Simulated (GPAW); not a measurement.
## Mo chain with one bond drawn out by 0.6 Å: current against bias, fitted and tested on a withheld row

System: Mo chain with one bond drawn out by 0.6 Å, 14 Mo in the cell. Cell as run: a = 9.000, b = 9.000, c = 32.100 Å, angles 90.0, 90.0, 90.0°, 14 atoms.

Method: GPAW LCAO, PAW setups; Landauer transmission from Green's functions with principal layers (ASE), zero bias; GPAW LCAO, PAW setups; Landauer transmission from Green's functions with principal layers (ASE), zero bias (GPAW 26.7.0). Settings shared by all rows: DZP basis, LDA, grid spacing 0.2 Å, smearing width 0.1 eV, energies (-2, 2, 0.05) eV, broadening 0.0001 eV, 1×1×3 SCF mesh, 10 k-points along the leads, period 11.25 Å, temperature 300 K, stretch 0.6 Å. The geometry was built from estimated bond lengths and not relaxed, so the numbers describe this model structure. The run had no spin polarisation, so a magnetic state, which chains and small molecules with open shells often have, wasn't tested. The currents use the zero-bias T(E) throughout, which holds only while the bias is small against the distance to the nearest feature.

Current through one cell, from the zero-bias transmission. not self-consistent under bias; the bias window is split evenly.

The table, with one value held back:

```tsv
bias (V)	current (μA)
0.1	25.3
0.2	50.5
0.5	?
1	244.3
1.5	352.5
2	450.7
```

What current should the row at bias = 0.5 V hold? Fit a suitable law to the other rows.

**Law.** With a transmission fixed at zero bias and a window split evenly, the current is odd in the bias: the first term is the conductance and the next ones follow the change of the transmission across the window. In symbols, I = c1 V + c3 V³ + c5 V⁵, with current in μA.

**Fit.** Least squares on 5 rows gives c1 = 253.116, c3 = -9.4706 and c5 = 0.63223.

```tsv
bias (V)	computed	fit	computed − fit
0.1	25.3	25.30	0.00
0.2	50.5	50.55	-0.05
1	244.3	244.28	0.02
1.5	352.5	352.51	-0.01
2	450.7	450.70	0.00
```

In this fit the linear term is a conductance of 3.27 G₀ (G₀ = 77.48 μS).

**Prediction.** At bias = 0.5 V the law predicts 125.39 μA. The computed value is 125.3 μA, 0.09 below the prediction (0.1 % of it). The row lies between fitted rows, so this is an interpolation. The miss is 3.9 times the rms residual of the fit, 0.02.

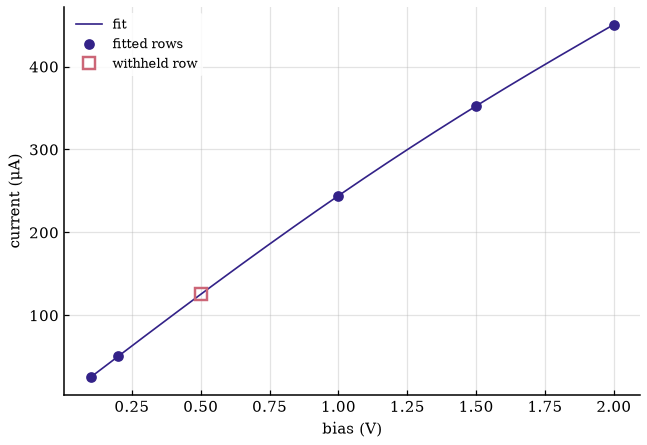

The rows, the fitted law and the withheld row.

The run (GPAW, transmission, LDA, LCAO, Mo, 14 atoms, k-mesh 1×1×3, basis dzp, transverse mesh 1×1) took 2.5 min on 2 threads of Intel Xeon 6975P-C (Granite Rapids), shared host.

[Logs are printed without paths, hosts, clocks, repeated set-up lines and the standing remarks that a program may print on its own settings, such as how far it seeks lower states.]

[Hosts, paths, dates, database ids (printed as entryN), source tags and the programs' standing remarks are cut or masked in the printed files.]
